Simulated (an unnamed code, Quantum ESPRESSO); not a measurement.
# In2Te2, 1 layer: the gap on the mesh at a withheld member of a series

Method. Quantum ESPRESSO 7.5, PBE, SG15 norm-conserving. Cell and atoms are relaxed under PBE (GBRV files) and held. Screened hybrids with norm-conserving files, screening 0.106 per bohr, fixed occupations, a 9×9×1 mesh with exchange on 3×3×1 q points. Levels count from the potential in the middle of the vacuum. The series steps the share of short-range exact exchange (0.25 is HSE06, 0 is PBE).

```
share of short-range exact exchange  gap on the mesh (eV)
                                  0                 1.349
                                0.1                 1.597
                               0.15                 1.729
                               0.25                 2.009
                                0.3                 2.156
                                0.4                 2.461
```

**Question.** What is the gap on the mesh at 0.2?

**Worked estimate.** The rows at 0.15 and 0.25 give a slope of (2.009 − (1.729))/(0.25 − (0.15)) = 2.8, so a straight line gives 1.869 eV. A parabola through these and the row at 0.1 gives 1.866 eV.

**The withheld run.** 1.866 eV. The line misses by +0.003 and the parabola by 0.000 eV. Both misses are under 5 % of the step from the nearer row.

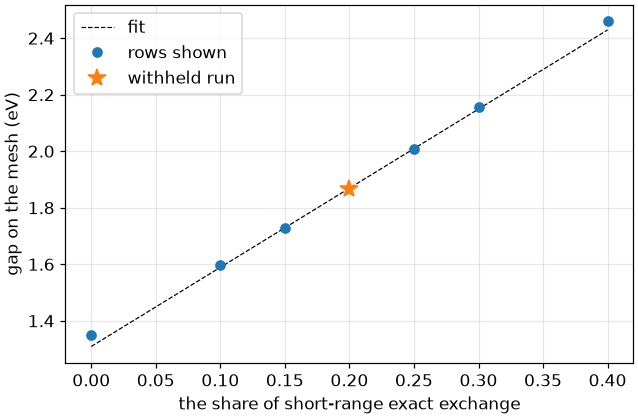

The rows shown, the fit and the withheld run.

**Limits.** Gaps are those of the mesh; no spin-orbit coupling; the q mesh was not tested; the geometry stays that of PBE.

Wall times in the study that this comes from, which may hold more runs than are used here (InTe, 4 atoms), all on 8 MPI ranks of Arm Neoverse V2, shared host:

| program | run | level | k-mesh | cutoff | runs | wall time |
| --- | --- | --- | --- | --- | --- | --- |
| Quantum ESPRESSO's pw.x | SCF | PBE | 9×9×1 | 60 Ry | 1 | 21 s |
| Quantum ESPRESSO's pp.x | post-processing | PBE | – | – | 1 | 0.75 s |
| Quantum ESPRESSO's pw.x | SCF | screened hybrid | 9×9×1 | 60 Ry | 5 | 2.3 to 4.2 min each |
| Quantum ESPRESSO's pp.x | post-processing | screened hybrid | – | – | 5 | 0.76 to 0.77 s each |
| Quantum ESPRESSO's pw.x | SCF | HSE06 | 9×9×1 | 60 Ry | 1 | 3.3 min |
| Quantum ESPRESSO's pp.x | post-processing | HSE06 | – | – | 1 | 0.76 s |

Each time is that of one step. Some steps read the files of earlier runs, which need not all be listed here.

[Logs are printed without paths, hosts, clocks, repeated set-up lines and the standing remarks that a program may print on its own settings, such as how far it seeks lower states.]
